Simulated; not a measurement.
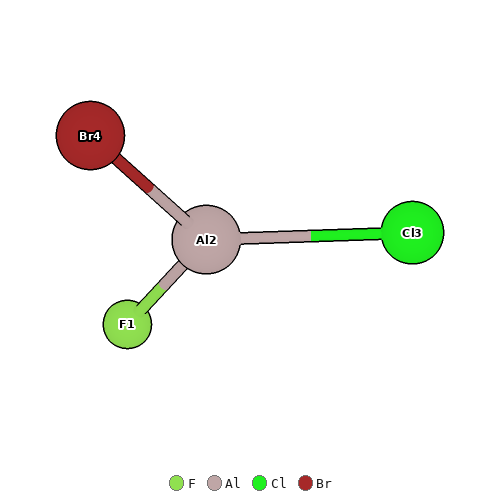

The system is AlBrClF (SMILES [F][Al]([Cl])[Br]) with the probe Cl-; the picture shows it without the atoms that are moved over the map. 
- The probe is moved over a plane parallel to the molecule's main plane, 2.70 Å above it.
- Coordinates scanned: (1) x of the probe's Cl atom; (2) y of the probe's Cl atom.
- Nothing is relaxed (molecule and probe rigid).
- The scan uses a 13 × 11 grid.
- Points are written as (first, second).
- All energies are given in kJ/mol relative to the lowest grid point.
- These are results of RHF/def2-SVPD, not measurements.

Range: x of the probe's Cl atom from −3.48 to 3.48 Å; y of the probe's Cl atom from −2.90 to 2.90 Å.

> What will the energy surface look like?

The lowest grid point is at (0.00 Å, 0.00 Å) [nearest 1 Al at 2.70 Å]. It is the only kind of minimum in the scanned range. The highest grid point, (2.32 Å, 0.58 Å) [nearest 1 Br at 2.72 Å], lies 196 kJ/mol above the lowest. Fitted over the points near the minimum, the curvatures are about 1.1 and 1.4 eV/Å² along the soft and the stiff direction.

```tsv
y of the probe's Cl atom ↓, x of the probe's Cl atom →	−3.48	−2.90	−2.32	−1.74	−1.16	−0.58	0.00	0.58	1.16	1.74	2.32	2.90	3.48
2.90	133	135	137	136	130	122	116	117	122	128	130	130	128
2.32	136	142	149	150	137	119	107	111	125	138	142	137	130
1.74	139	151	166	168	145	110	91	101	132	160	166	152	137
1.16	141	155	173	172	135	85	61	82	135	182	192	170	144
0.58	138	148	158	147	102	47	24	52	118	180	196	174	147
0.00	133	135	132	110	65	18	0	27	89	148	171	160	142
−0.58	129	124	113	90	55	21	8	27	70	115	138	140	134
−1.16	128	121	111	94	74	57	48	54	76	102	120	127	129
−1.74	130	125	118	110	104	99	94	92	96	107	117	124	128
−2.32	134	130	127	125	126	127	124	119	116	118	122	127	130
−2.90	137	136	135	135	137	138	137	132	129	128	129	131	133
```

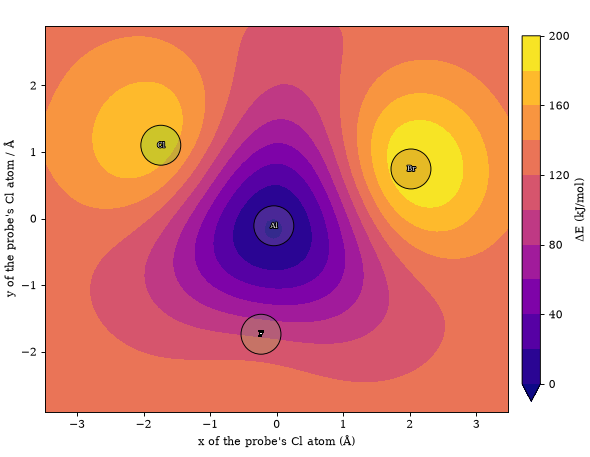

Drawn: filled contours, labelled circles for the molecule's atoms, projected on the plane. Between grid points the surface is interpolated.

The whole map (143 points run) took 10 min on 1 thread of Intel(R) Xeon(R) Platinum 8488C (Sapphire Rapids) (shared host).
